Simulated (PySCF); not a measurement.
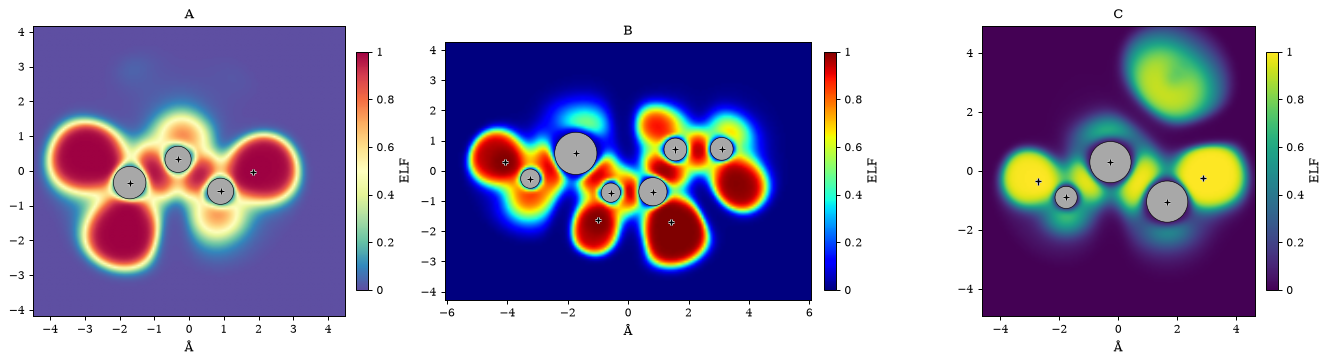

The electron localisation function of 3 systems, each on a plane through atoms (crosses mark nuclei in the plane; grey discs cover the cores).

Theory: PBE0/pcSseg-1, SCF density, gas phase, non-relativistic in PySCF.

System 1: C2H13ClSi4 (SMILES C[Si]([SiH3])([SiH3])[SiH2]CCl), the plane of atoms Si2, C1 and H8. Geometry: GFN2-xTB.

```yaml
atoms:
  - { symbol: C, position_ang: [-0.9670, -1.5746, -1.5718] }
  - { symbol: Si, position_ang: [-0.3977, -0.1568, -0.4050] }
  - { symbol: Si, position_ang: [-1.9740, -0.0444, 1.3308] }
  - { symbol: Si, position_ang: [-0.3036, 1.8013, -1.6963] }
  - { symbol: Si, position_ang: [1.7144, -0.8191, 0.3676] }
  - { symbol: C, position_ang: [2.0693, 0.2526, 1.9168] }
  - { symbol: Cl, position_ang: [1.6928, 1.9588, 1.5429] }
  - { symbol: H, position_ang: [-0.2748, -1.7154, -2.3971] }
  - { symbol: H, position_ang: [-1.0439, -2.5227, -1.0472] }
  - { symbol: H, position_ang: [-1.9423, -1.3596, -1.9989] }
  - { symbol: H, position_ang: [-2.0715, -1.2920, 2.0976] }
  - { symbol: H, position_ang: [-1.6371, 1.0052, 2.2932] }
  - { symbol: H, position_ang: [-3.3295, 0.2449, 0.8530] }
  - { symbol: H, position_ang: [-1.3793, 1.8548, -2.6934] }
  - { symbol: H, position_ang: [-0.4440, 2.9977, -0.8673] }
  - { symbol: H, position_ang: [0.9507, 1.9310, -2.4435] }
  - { symbol: H, position_ang: [2.8434, -0.5642, -0.5388] }
  - { symbol: H, position_ang: [1.9294, -2.1953, 0.8472] }
  - { symbol: H, position_ang: [1.4499, -0.0192, 2.7679] }
  - { symbol: H, position_ang: [3.1095, 0.2276, 2.2290] }
```

System 2: C4H13BN2Si, the plane of atoms N3, B4 and H14. Geometry: GFN2-xTB.

```xyz
21

N     3.9284    0.2149    0.0440
Si    2.3596    0.0305    0.7396
N     1.3873   -0.4339   -0.6297
B     0.0169   -0.6751   -0.7249
C    -0.8979   -0.4713    0.5525
C    -2.3740   -0.9227    0.4764
C    -2.8343    0.5387    0.5602
C    -1.3813    0.9910    0.7535
H     4.7022    0.3485    0.6727
H     4.0360    0.8259   -0.7506
H     2.4872   -1.0558    1.7127
H     1.7839    1.2402    1.3436
H     1.9279   -0.5739   -1.4713
H    -0.4364   -0.9905   -1.7639
H    -0.3969   -0.8472    1.4475
H    -2.6448   -1.4332   -0.4463
H    -2.6953   -1.5345    1.3183
H    -3.2863    0.9080   -0.3586
H    -3.5012    0.7661    1.3909
H    -1.1702    1.3942    1.7424
H    -1.0198    1.6972    0.0075
```

System 3: C2H9BSi (SMILES B[C@H](C)[SiH3]), the plane of atoms B1, C2 and C3. Geometry: GFN2-xTB.

```yaml
atoms:
  - { symbol: B, position_ang: [-0.4231, 1.5756, -0.2383] }
  - { symbol: C, position_ang: [-0.2954, 0.0519, -0.4575] }
  - { symbol: C, position_ang: [-1.2114, -0.8561, 0.3653] }
  - { symbol: Si, position_ang: [1.5403, -0.3104, 0.0114] }
  - { symbol: H, position_ang: [-0.8277, 1.9988, 0.7760] }
  - { symbol: H, position_ang: [-0.0691, 2.3211, -1.0699] }
  - { symbol: H, position_ang: [-0.3754, -0.2341, -1.5108] }
  - { symbol: H, position_ang: [-1.1460, -0.6141, 1.4238] }
  - { symbol: H, position_ang: [-2.2480, -0.7263, 0.0556] }
  - { symbol: H, position_ang: [-0.9553, -1.9081, 0.2389] }
  - { symbol: H, position_ang: [2.4667, 0.4576, -0.8211] }
  - { symbol: H, position_ang: [1.7546, -1.7441, -0.2155] }
  - { symbol: H, position_ang: [1.7855, -0.0114, 1.4244] }
```

Q: Which map belongs to which system?

A: Panel A is system 3, C2H9BSi: the plane holds B, C and H. C–C (1.53 Å): the ELF peaks at about 0.95 between the atoms; a covalent bond. Panel B is system 2, C4H13BN2Si: the plane holds N, Si, B, C and H. B–N (1.39 Å): the ELF peaks at about 0.95 between the atoms: a short, strongly polar bond. Panel C is system 1, C2H13ClSi4: the plane holds C, Si and H. C–Si (1.92 Å): the ELF peaks at about 0.95 between the atoms (localised, covalent bonding).

Time and hardware: 3 timed runs behind this (PBE0/pcSseg-1 NMR shielding; inputs of 13 to 21 atoms) needed 15 to 66 s of wall time each, on one thread of Arm Neoverse V1. The hosts were shared with other jobs, which can slow a run.
